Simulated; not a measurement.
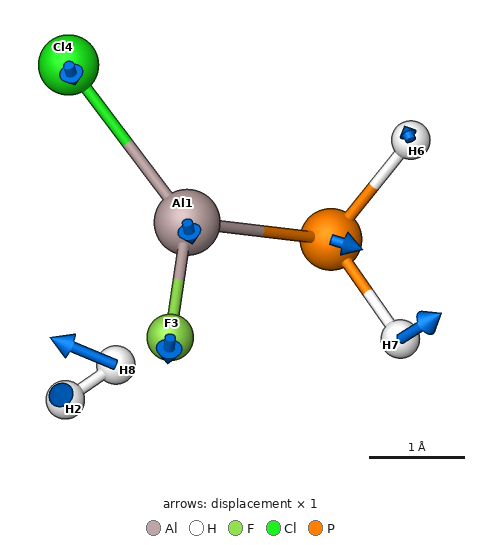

A relaxation of AlPH4ClF. The starting structure is drawn; blue arrows show the displacements, at their true length. The two geometries are superimposed by the best rigid fit.

The picture is a ball-and-stick view, seen at a tilt.

The run was meant to prepare an end point of a later path (reaction) calculation, from a guessed geometry; whether the relaxed structure still is that end point isn't judged here.

All numbers below come from an electronic-structure code, RKS CAM-B3LYP/def2-SVP.

Input file:
```yaml
crystal:
  periodic: [false, false, false]
  atoms:
    - { symbol: Al, position_ang: [-0.187226, -0.688127, -0.326188] }
    - { symbol: H, position_ang: [0.146124, 0.229034, 2.253864] }
    - { symbol: F, position_ang: [1.29357, 0.037643, -0.491343] }
    - { symbol: Cl, position_ang: [-1.805772, 0.30765, -1.187533] }
    - { symbol: P, position_ang: [-0.416358, -2.653178, 0.818155] }
    - { symbol: H, position_ang: [-0.763527, -3.418847, -0.332775] }
    - { symbol: H, position_ang: [0.974377, -2.960823, 0.758034] }
    - { symbol: H, position_ang: [-0.143988, -0.427453, 2.189686] }
basis:
  gaussian: { orbitals: def2-SVP }
hamiltonian:
  xc: cam_b3lyp
relax:
  f_tol: 0.03
  max_steps: 50
```

Run as
```bash
dft run input.yaml --threads 2 --pin off --max-ram 3072MiB --backend cpu --events-out ev --progress --plain --runs-dir out
```

Which element moves most?

Answer. Hydrogen: up to 0.77 Å, against 0.41 Å for fluorine.

What did the optimiser do to the structure, and how much energy did it gain?

Answer. H8 moves most after the best rigid fit: 0.77 Å. By element the largest moves are H 0.77 Å, F 0.41 Å, P 0.36 Å, Cl 0.35 Å, Al 0.33 Å. Among the contacts that change: Al1–H2 2.758 → 2.318 Å, H2–H8 0.721 → 0.765 Å, Al1–P5 2.285 → 2.302 Å, Al1–Cl4 2.086 → 2.092 Å. Among other motions, groups turn about Al1–P5 by about 20°. The energy falls by 0.167 eV in 18 accepted moves (19 points after the start). The largest force component goes from 1.7 to 0.013 eV/Å. The line search rejected the trial step at point 18 of the run, counted from 0. The run took 2.2 min on 2 threads of AMD EPYC 7571 (shared host), peak memory 0.23 GiB.

Limits of the set-up: the start holds two separate molecules, 2.5 Å apart at their closest, whose relative position is a soft coordinate and is computed without a dispersion correction.
